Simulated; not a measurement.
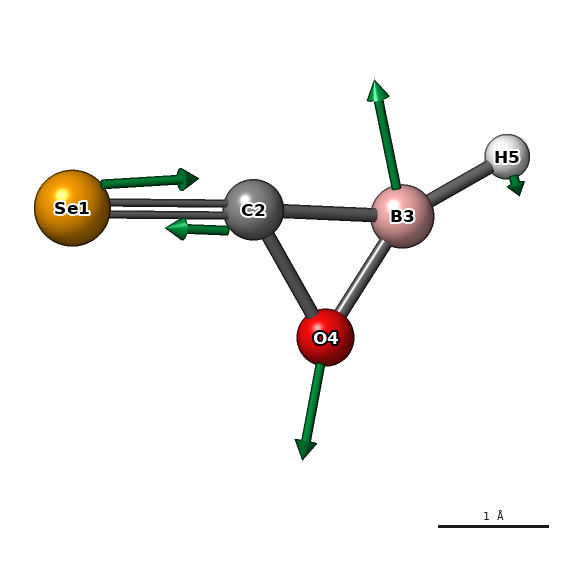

Arrows show the forces on the atoms, 0.4 Å of arrow for 1 eV/Å; forces under a tenth of the largest aren't drawn. Level of theory: PBE-D4/def2-TZVPP.

List the force components in the frame of the picture (x right, y up, z towards the viewer), in eV/Å.

```json
{"atom": "Se1", "Fx": "2.22", "Fy": "0.14", "Fz": "−1.03"}
{"atom": "C2", "Fx": "−1.44", "Fy": "0.06", "Fz": "0.67"}
{"atom": "B3", "Fx": "−0.51", "Fy": "2.51", "Fz": "0.60"}
{"atom": "O4", "Fx": "−0.42", "Fy": "−2.23", "Fz": "−0.14"}
{"atom": "H5", "Fx": "0.15", "Fy": "−0.47", "Fz": "−0.10"}
```

The PBE-D4/def2-TZVPP run behind this (5 atoms in its input) took 1 s on 4 threads (processor not recorded). The program was a development build.
